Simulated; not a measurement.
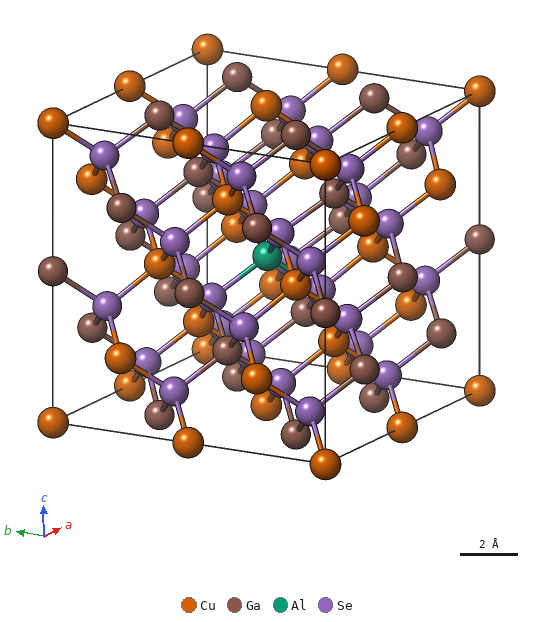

The structure as given in the input (ball-and-stick view of the cell of the calculation, seen at an oblique angle). An atom can appear more than once, as a periodic image.

## Run report: Cu$_{16}$Ga$_{15}$AlSe$_{32}$, geometry relaxation (part 1 of 2)

Cu$_{16}$Ga$_{15}$AlSe$_{32}$ (defect cell, 64 atoms in the cell), computed with DFT, PBEsol, PAW, plane waves.

Input:
```yaml
crystal:
  lattice:
    - [11.139734, -0.000110, -0.000022]
    - [-0.000110, 11.139734, -0.000022]
    - [-0.000022, -0.000022, 11.070855]
  atoms:
    - { symbol: Cu, position: [0.000777, 0.999220, 0.998132] }
    - { symbol: Cu, position: [0.997236, 0.501197, 0.001863] }
    - { symbol: Cu, position: [0.500124, 0.000606, 0.998611] }
    - { symbol: Cu, position: [0.503296, 0.501111, 0.001875] }
    - { symbol: Cu, position: [0.999621, 0.251407, 0.249625] }
    - { symbol: Cu, position: [0.999072, 0.750993, 0.247716] }
    - { symbol: Cu, position: [0.499729, 0.251011, 0.251390] }
    - { symbol: Cu, position: [0.500420, 0.747740, 0.248151] }
    - { symbol: Cu, position: [0.252603, 0.000495, 0.748969] }
    - { symbol: Cu, position: [0.250183, 0.499188, 0.750765] }
    - { symbol: Cu, position: [0.747460, 0.000940, 0.748743] }
    - { symbol: Cu, position: [0.747051, 0.498387, 0.749472] }
    - { symbol: Cu, position: [0.249351, 0.248866, 0.501658] }
    - { symbol: Cu, position: [0.251245, 0.750068, 0.501922] }
    - { symbol: Cu, position: [0.753343, 0.251484, 0.504548] }
    - { symbol: Cu, position: [0.749863, 0.749833, 0.501879] }
    - { symbol: Ga, position: [0.003386, 0.001278, 0.502709] }
    - { symbol: Ga, position: [0.000441, 0.498691, 0.500683] }
    - { symbol: Ga, position: [0.498678, 0.997718, 0.500464] }
    - { symbol: Ga, position: [0.255051, 0.999453, 0.252536] }
    - { symbol: Ga, position: [0.249348, 0.500510, 0.247628] }
    - { symbol: Ga, position: [0.751805, 0.999501, 0.250969] }
    - { symbol: Ga, position: [0.754920, 0.499058, 0.252458] }
    - { symbol: Ga, position: [0.249416, 0.249093, 0.002125] }
    - { symbol: Ga, position: [0.247320, 0.748510, 0.997898] }
    - { symbol: Ga, position: [0.751565, 0.245701, 0.001454] }
    - { symbol: Ga, position: [0.750405, 0.748341, 0.002524] }
    - { symbol: Ga, position: [0.001152, 0.250826, 0.752507] }
    - { symbol: Ga, position: [0.999730, 0.747372, 0.750525] }
    - { symbol: Ga, position: [0.499395, 0.249473, 0.745001] }
    - { symbol: Ga, position: [0.499641, 0.748773, 0.747318] }
    - { symbol: Al, position: [0.501701, 0.496692, 0.501274] }
    - { symbol: Se, position: [0.122423, 0.125148, 0.127834] }
    - { symbol: Se, position: [0.121568, 0.623752, 0.125120] }
    - { symbol: Se, position: [0.617937, 0.123426, 0.126904] }
    - { symbol: Se, position: [0.620305, 0.625022, 0.126146] }
    - { symbol: Se, position: [0.126044, 0.122377, 0.627528] }
    - { symbol: Se, position: [0.127549, 0.624259, 0.622576] }
    - { symbol: Se, position: [0.632761, 0.124773, 0.628939] }
    - { symbol: Se, position: [0.625056, 0.621318, 0.624293] }
    - { symbol: Se, position: [0.378581, 0.375766, 0.124787] }
    - { symbol: Se, position: [0.383951, 0.873628, 0.123683] }
    - { symbol: Se, position: [0.882878, 0.377972, 0.125532] }
    - { symbol: Se, position: [0.879194, 0.875580, 0.125270] }
    - { symbol: Se, position: [0.372763, 0.129570, 0.374742] }
    - { symbol: Se, position: [0.376390, 0.628878, 0.375074] }
    - { symbol: Se, position: [0.872892, 0.127340, 0.379433] }
    - { symbol: Se, position: [0.875896, 0.630986, 0.377213] }
    - { symbol: Se, position: [0.123027, 0.368115, 0.374941] }
    - { symbol: Se, position: [0.125561, 0.871288, 0.374438] }
    - { symbol: Se, position: [0.626603, 0.370948, 0.376253] }
    - { symbol: Se, position: [0.629882, 0.870831, 0.376129] }
    - { symbol: Se, position: [0.372962, 0.122016, 0.876528] }
    - { symbol: Se, position: [0.373789, 0.619091, 0.875067] }
    - { symbol: Se, position: [0.876916, 0.120411, 0.878346] }
    - { symbol: Se, position: [0.872932, 0.620683, 0.878910] }
    - { symbol: Se, position: [0.373865, 0.379281, 0.626373] }
    - { symbol: Se, position: [0.371222, 0.874457, 0.622517] }
    - { symbol: Se, position: [0.869190, 0.375906, 0.623385] }
    - { symbol: Se, position: [0.868620, 0.873345, 0.628966] }
    - { symbol: Se, position: [0.125337, 0.378454, 0.876550] }
    - { symbol: Se, position: [0.128265, 0.883096, 0.874752] }
    - { symbol: Se, position: [0.623115, 0.377919, 0.873585] }
    - { symbol: Se, position: [0.626425, 0.875896, 0.875751] }
  symmetry: { detect: false }
kpoints:
  mp_grid: { grid: [1, 1, 1], shift: [0.25, 0.25, 0.25] }
hamiltonian:
  xc: pbesol
scf:
  occupations: { method: fermi_dirac, width: 0.01 }
relax:
  f_tol: 0.03
  max_steps: 80
  escape_saddle: false
  adjacent_minimum: "off"
output:
  forces: true
  eigenvalues: true
  populations: true
```

Hardware: 1 × NVIDIA H100 80GB HBM3, 4 threads of AMD EPYC, 65 GiB of memory available, shared host.

Launched with:
```bash
dft run in.yaml --threads 4 --pin off --max-ram 61750MiB --runs-dir r --events-out ev --progress --plain --backend cuda --devices 0, --max-vram 37GiB
```

Log:
```
Pseudopotentials: kind: paw
Functional definition: PBEsol
  exchange = pbesol_x
  correlation = pbesol_c
Crystal: 64 atoms, lattice volume = 1373.823 Å³
Basis set: ecut = 420 eV, 26937 PW (Γ), exchange–correlation on 150×150×150 points (8 copies of the dense FFT grid, shifted against one another)
Bands: 609, of which v1, the nominal top of the filled ones, is band 507 counted from 1 (506 counted from 0)
Symmetry: 1 space group operations
k-points: 1
Non-local potential: Cu, projectors of the file, l = 0: 3, l = 1: 2, l = 2: 3, l = 3: 1
Non-local potential: Ga, projectors of the file, l = 0: 2, l = 1: 2, l = 2: 3, l = 3: 1
Non-local potential: Al, projectors of the file, l = 0: 2, l = 1: 2, l = 2: 1
Non-local potential: Se, projectors of the file, l = 0: 2, l = 1: 2, l = 2: 3, l = 3: 1
PAW form: soft (Blöchl's): semilocal exchange-correlation on the pseudo side does not see the compensation charge
PAW frozen core: Cu, regenerated for the run's functional, and the local potential with it (the file was generated under x = pbe(κ = 0.804, μ = 0.2195149727645171), c = pbe(β = 0.06672455060314922))
PAW frozen core: Ga, regenerated for the run's functional, and the local potential with it (the file was generated under x = pbe(κ = 0.804, μ = 0.2195149727645171), c = pbe(β = 0.06672455060314922))
PAW frozen core: Al, regenerated for the run's functional, and the local potential with it (the file was generated under x = pbe(κ = 0.804, μ = 0.2195149727645171), c = pbe(β = 0.06672455060314922))
PAW frozen core: Se, regenerated for the run's functional, and the local potential with it (the file was generated under x = pbe(κ = 0.804, μ = 0.2195149727645171), c = pbe(β = 0.06672455060314922))
PAW one-centre angular grid: Cu, 590 points (default); XC on 64 Gauss nodes
PAW one-centre angular grid: Ga, 590 points (default); XC on 64 Gauss nodes
PAW one-centre angular grid: Al, 110 points (default); XC on 64 Gauss nodes
PAW one-centre angular grid: Se, 590 points (default); XC on 64 Gauss nodes
Initial density: superposition of atomic densities (neutral atoms: chi_scale 0, normalization atom), corrected by the library's trained network
Initial wavefunctions: pseudopotential atomic-orbital guess
Functional: x = pbesol(κ = 0.804, μ = 0.12345679012345678), c = pbesol(β = 0.046)
SCF iter   1: F=—  HF=-335697.022314 eV  |F-HF|=—  |Δ(HF+E_count)|=         —  Δρ=8.98e-3  dr2=7.54e-1  ethr=1.77e-3  ⟨swp⟩=6.0  Hψ=2173  notcnv=0  defer=2
preconditioner: auto → Resta (q_TF=auto, 2.594 Å⁻¹)  ε∞=5.0  [insulator: Δε(μ)=1.178 eV  Ē_g=11.988 eV  σ=0.010 eV  W_gap=1.00  n_scr=420 (ndim 8)  ℏωp=23.8 eV  f_vac=0.116  D(μ)=0.00/eV (n_scr^D=0)  ε∞_Penn≈5.0]
SCF iter   2: F=—  HF=-335697.043753 eV  |F-HF|=—  |Δ(HF+E_count)|=   2.14e-2  Δρ=8.83e-3  dr2=6.97e-1  ethr=7.43e-5  ⟨swp⟩=3.0  Hψ=1215  notcnv=0  defer=96
SCF iter   3: F=—  HF=-335696.885183 eV  |F-HF|=—  |Δ(HF+E_count)|=   1.59e-1  Δρ=1.94e-3  dr2=4.24e-2  ethr=6.88e-5  ⟨swp⟩=4.0  Hψ=1015  notcnv=0  defer=96
SCF iter   4: F=—  HF=-335696.882212 eV  |F-HF|=—  |Δ(HF+E_count)|=   2.97e-3  Δρ=4.41e-4  dr2=3.42e-3  ethr=4.18e-6  ⟨swp⟩=2.0  Hψ=695  notcnv=0  defer=96
SCF iter   5: F=—  HF=-335696.878744 eV  |F-HF|=—  |Δ(HF+E_count)|=   3.47e-3  Δρ=3.26e-4  dr2=1.07e-3  ethr=3.37e-7  ⟨swp⟩=2.0  Hψ=1094  notcnv=0  defer=96
SCF iter   6: F=—  HF=-335696.879054 eV  |F-HF|=—  |Δ(HF+E_count)|=   3.10e-4  Δρ=4.05e-4  dr2=1.54e-3  ethr=1.06e-7  ⟨swp⟩=2.0  Hψ=1023  notcnv=0  defer=96
SCF iter   7: F=—  HF=-335696.878830 eV  |F-HF|=—  |Δ(HF+E_count)|=   2.24e-4  Δρ=5.56e-5  dr2=4.13e-5  ethr=1.06e-7  ⟨swp⟩=2.0  Hψ=1017  notcnv=0  defer=96
SCF iter   8: F=-335696.878853 eV  HF=-335696.878848 eV  |F-HF|=4.61e-6  |Δ(HF+E_count)|=   1.86e-5  Δρ=3.01e-5  dr2=1.40e-5  ethr=2.22e-9  ⟨swp⟩=9.0  Hψ=2866  notcnv=0
SCF 1 converged in 8 iterations: F = -335696.878853 eV  dr2 = 1.40e-5
  greatest PAW one-centre occupation: 1.000 electrons in one spin orbital (limit 2), on the Cu atom at site 12 (counted from 0), in its partial waves of l = 0
relax step   1: F+E_penalty+E_count = -335696.87885305 eV  Δ(F+E_penalty+E_count) = +0.000e0 eV  max|allowed force component| = 5.351e-1 eV/Å  Δτ_max = 0.0000 Å  (8 SCF iters, dr2 threshold 2.25e-5 eV, accepted)
Initial density: handed on by an earlier stage of this run
Initial wavefunctions: those handed on with the density
iter 1 solved again at ethr=1.10e-5 eV; its pass at ethr=3.10e-3 eV (dr2=1.11e-1 eV) is discarded
SCF iter   1: F=—  HF=-335697.228273 eV  |F-HF|=—  |Δ(HF+E_count)|=         —  Δρ=3.77e-3  dr2=1.10e-1  ethr=1.10e-5  ⟨swp⟩=2.0  Hψ=1728  notcnv=0  defer=94
preconditioner: auto → Resta (q_TF=auto, 2.594 Å⁻¹)  ε∞=4.9  [insulator: Δε(μ)=1.280 eV  Ē_g=12.044 eV  σ=0.010 eV  W_gap=1.00  n_scr=420 (ndim 8)  ℏωp=23.8 eV  f_vac=0.110  D(μ)=0.00/eV (n_scr^D=0)  ε∞_Penn≈4.9]
SCF iter   2: F=—  HF=-335697.202557 eV  |F-HF|=—  |Δ(HF+E_count)|=   2.57e-2  Δρ=1.96e-3  dr2=2.76e-2  ethr=1.09e-5  ⟨swp⟩=5.0  Hψ=767  notcnv=0  defer=94
SCF iter   3: F=—  HF=-335697.209704 eV  |F-HF|=—  |Δ(HF+E_count)|=   7.15e-3  Δρ=2.44e-3  dr2=5.38e-2  ethr=2.72e-6  ⟨swp⟩=5.0  Hψ=1039  notcnv=0  defer=94  recentre
SCF iter   4: F=—  HF=-335697.202530 eV  |F-HF|=—  |Δ(HF+E_count)|=   7.17e-3  Δρ=2.77e-4  dr2=1.00e-3  ethr=2.72e-6  ⟨swp⟩=5.0  Hψ=1035  notcnv=0  defer=94
SCF iter   5: F=—  HF=-335697.198433 eV  |F-HF|=—  |Δ(HF+E_count)|=   4.10e-3  Δρ=2.57e-4  dr2=6.19e-4  ethr=9.90e-8  ⟨swp⟩=2.0  Hψ=1109  notcnv=0  defer=94
SCF iter   6: F=—  HF=-335697.198310 eV  |F-HF|=—  |Δ(HF+E_count)|=   1.24e-4  Δρ=1.16e-4  dr2=1.36e-4  ethr=6.10e-8  ⟨swp⟩=2.0  Hψ=1021  notcnv=0  defer=94
SCF iter   7: F=-335697.198289 eV  HF=-335697.198288 eV  |F-HF|=4.76e-7  |Δ(HF+E_count)|=   2.17e-5  Δρ=2.40e-5  dr2=1.36e-5  ethr=1.77e-9  ⟨swp⟩=9.0  Hψ=2821  notcnv=0
SCF 2 converged in 7 iterations: F = -335697.198289 eV  dr2 = 1.36e-5
relax step   2: F+E_penalty+E_count = -335697.19828864 eV  Δ(F+E_penalty+E_count) = -3.194e-1 eV  max|allowed force component| = 2.430e-1 eV/Å  Δτ_max = 0.0583 Å  (7 SCF iters, dr2 threshold 1.79e-5 eV, accepted)
preconditioner: auto → Resta (q_TF=auto, 2.594 Å⁻¹)  ε∞=4.9  [insulator: Δε(μ)=1.293 eV  Ē_g=12.047 eV  σ=0.010 eV  W_gap=1.00  n_scr=420 (ndim 8)  ℏωp=23.8 eV  f_vac=0.110  D(μ)=0.00/eV (n_scr^D=0)  ε∞_Penn≈4.9]
relax step   3: F+E_penalty+E_count = -335697.23799883 eV  Δ(F+E_penalty+E_count) = -3.971e-2 eV  max|allowed force component| = 7.835e-2 eV/Å  Δτ_max = 0.0714 Å  (8 SCF iters, dr2 threshold 3.69e-6 eV, accepted)
preconditioner: auto → Resta (q_TF=auto, 2.594 Å⁻¹)  ε∞=4.9  [insulator: Δε(μ)=1.279 eV  Ē_g=12.050 eV  σ=0.010 eV  W_gap=1.00  n_scr=420 (ndim 8)  ℏωp=23.8 eV  f_vac=0.110  D(μ)=0.00/eV (n_scr^D=0)  ε∞_Penn≈4.9]
SCF iter   2: F=—  HF=-335697.248685 eV  |F-HF|=—  |Δ(HF+E_count)|=   1.21e-2  Δρ=1.28e-3  dr2=9.89e-3  ethr=4.17e-6  ⟨swp⟩=2.0  Hψ=989  notcnv=0  defer=94
SCF iter   3: F=—  HF=-335697.250865 eV  |F-HF|=—  |Δ(HF+E_count)|=   2.18e-3  Δρ=8.45e-4  dr2=6.58e-3  ethr=9.75e-7  ⟨swp⟩=2.0  Hψ=1017  notcnv=0  defer=94
SCF iter   4: F=—  HF=-335697.252832 eV  |F-HF|=—  |Δ(HF+E_count)|=   1.97e-3  Δρ=2.04e-4  dr2=4.41e-4  ethr=6.49e-7  ⟨swp⟩=2.0  Hψ=1030  notcnv=0  defer=94
SCF iter   5: F=—  HF=-335697.246545 eV  |F-HF|=—  |Δ(HF+E_count)|=   6.29e-3  Δρ=4.06e-5  dr2=2.10e-5  ethr=4.35e-8  ⟨swp⟩=2.0  Hψ=726  notcnv=0  defer=94
SCF iter   6: F=—  HF=-335697.250604 eV  |F-HF|=—  |Δ(HF+E_count)|=   4.06e-3  Δρ=2.24e-5  dr2=6.25e-6  ethr=2.08e-9  ⟨swp⟩=2.0  Hψ=999  notcnv=0  defer=94
SCF iter   7: F=—  HF=-335697.250606 eV  |F-HF|=—  |Δ(HF+E_count)|=   1.73e-6  Δρ=2.88e-5  dr2=8.12e-6  ethr=6.16e-10  ⟨swp⟩=2.0  Hψ=1022  notcnv=0  defer=94
SCF iter   8: F=—  HF=-335697.250605 eV  |F-HF|=—  |Δ(HF+E_count)|=   1.13e-6  Δρ=4.93e-6  dr2=4.30e-7  ethr=6.16e-10  ⟨swp⟩=2.0  Hψ=1020  notcnv=0  defer=94
SCF iter   9: F=-335697.250605 eV  HF=-335697.250605 eV  |F-HF|=1.22e-8  |Δ(HF+E_count)|=   2.02e-7  Δρ=2.27e-6  dr2=8.00e-8  ethr=9.86e-12  ⟨swp⟩=12.0  Hψ=3010  notcnv=0
SCF 4 converged in 9 iterations: F = -335697.250605 eV  dr2 = 8.00e-8
  greatest PAW one-centre occupation: 1.000 electrons in one spin orbital (limit 2), on the Cu atom at site 6 (counted from 0), in its partial waves of l = 0
relax step   4: F+E_penalty+E_count = -335697.25060500 eV  Δ(F+E_penalty+E_count) = -1.261e-2 eV  max|allowed force component| = 4.350e-2 eV/Å  Δτ_max = 0.0398 Å  (9 SCF iters, accepted)
SCF iter   1: F=—  HF=-335697.250595 eV  |F-HF|=—  |Δ(HF+E_count)|=         —  Δρ=6.05e-4  dr2=2.37e-3  ethr=2.29e-6  ⟨swp⟩=3.0  Hψ=1271  notcnv=0  defer=94
preconditioner: auto → Resta (q_TF=auto, 2.594 Å⁻¹)  ε∞=4.9  [insulator: Δε(μ)=1.284 eV  Ē_g=12.038 eV  σ=0.010 eV  W_gap=1.00  n_scr=420 (ndim 8)  ℏωp=23.8 eV  f_vac=0.110  D(μ)=0.00/eV (n_scr^D=0)  ε∞_Penn≈4.9]
SCF iter   2: F=—  HF=-335697.249850 eV  |F-HF|=—  |Δ(HF+E_count)|=   7.46e-4  Δρ=3.00e-4  dr2=5.54e-4  ethr=2.34e-7  ⟨swp⟩=3.0  Hψ=1177  notcnv=0  defer=94
SCF iter   3: F=—  HF=-335697.249897 eV  |F-HF|=—  |Δ(HF+E_count)|=   4.75e-5  Δρ=2.87e-4  dr2=7.68e-4  ethr=5.46e-8  ⟨swp⟩=2.0  Hψ=1028  notcnv=0  defer=94
SCF iter   4: F=—  HF=-335697.249802 eV  |F-HF|=—  |Δ(HF+E_count)|=   9.56e-5  Δρ=4.32e-5  dr2=2.09e-5  ethr=5.46e-8  ⟨swp⟩=2.0  Hψ=1016  notcnv=0  defer=94
SCF iter   5: F=—  HF=-335697.253891 eV  |F-HF|=—  |Δ(HF+E_count)|=   4.09e-3  Δρ=8.73e-6  dr2=9.26e-7  ethr=2.06e-9  ⟨swp⟩=2.0  Hψ=722  notcnv=0  defer=94
SCF iter   6: F=—  HF=-335697.253891 eV  |F-HF|=—  |Δ(HF+E_count)|=   6.20e-8  Δρ=1.00e-5  dr2=9.73e-7  ethr=9.13e-11  ⟨swp⟩=2.0  Hψ=1021  notcnv=0  defer=94
SCF iter   7: F=—  HF=-335697.253891 eV  |F-HF|=—  |Δ(HF+E_count)|=   8.53e-8  Δρ=6.08e-6  dr2=3.67e-7  ethr=9.13e-11  ⟨swp⟩=2.0  Hψ=1021  notcnv=0  defer=94
SCF iter   8: F=-335697.253891 eV  HF=-335697.253891 eV  |F-HF|=8.85e-9  |Δ(HF+E_count)|=   4.31e-8  Δρ=1.44e-6  dr2=2.88e-8  ethr=9.86e-12  ⟨swp⟩=7.0  Hψ=2737  notcnv=0
SCF 5 converged in 8 iterations: F = -335697.253891 eV  dr2 = 2.88e-8
  greatest PAW one-centre occupation: 1.000 electrons in one spin orbital (limit 2), on the Cu atom at site 11 (counted from 0), in its partial waves of l = 0
relax step   5: F+E_penalty+E_count = -335697.25389071 eV  Δ(F+E_penalty+E_count) = -3.286e-3 eV  max|allowed force component| = 1.124e-2 eV/Å  Δτ_max = 0.0086 Å  (8 SCF iters, accepted)
```

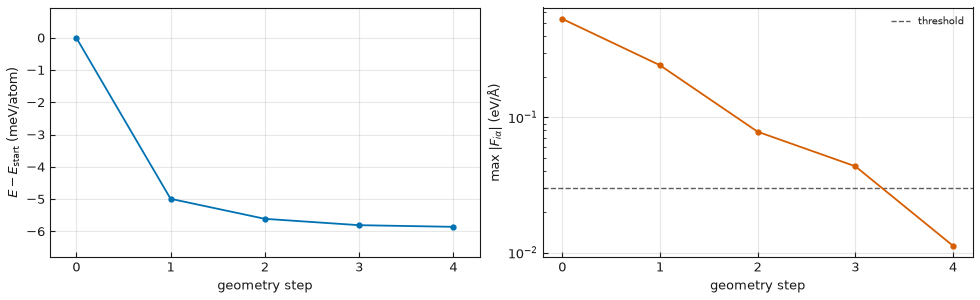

Progress of the relaxation, step by step (the first geometry is step 0 here and step 1 in the log).

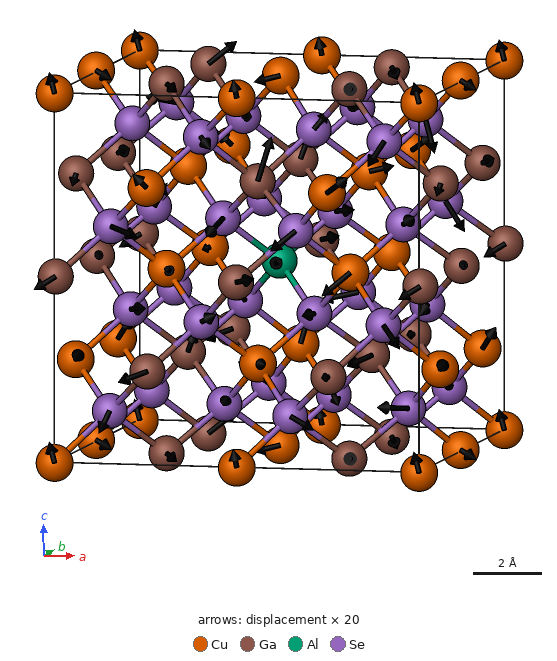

The starting structure with the displacements as black arrows, magnified 20 times (ball-and-stick view of the cell of the calculation, seen slightly off an axis). After 4 geometry steps the energy has fallen by 5.9 meV per atom. The largest force component goes from 0.54 to 0.011 eV/Å. The atom that moves furthest is Ga30 (0.071 Å). Largest moves by element: Ga 0.071 Å, Se 0.062 Å, Cu 0.056 Å, Al 0.035 Å. The lattice vectors keep their values. Distances before and after: Cu11–Se39 2.301 → 2.387 Å, Cu8–Se52 2.443 → 2.367 Å, Ga19–Se39 2.501 → 2.426 Å, Cu2–Se43 2.320 → 2.386 Å. Among the angles that change: Se39–Ga30–Se57 114.5° → 110.2°, Cu13–Se57–Ga30 106.4° → 109.8°, Ga25–Se62–Ga29 104.4° → 107.8°. (Atoms are counted from 1 in the order of the input.)

The PBEsol relaxation behind this (64 atoms in its input) took 16 s (wall time) on one NVIDIA H100 GPU, with 4 threads of AMD EPYC 7R13. The machine was shared, so the time is rough. The program was a development build.
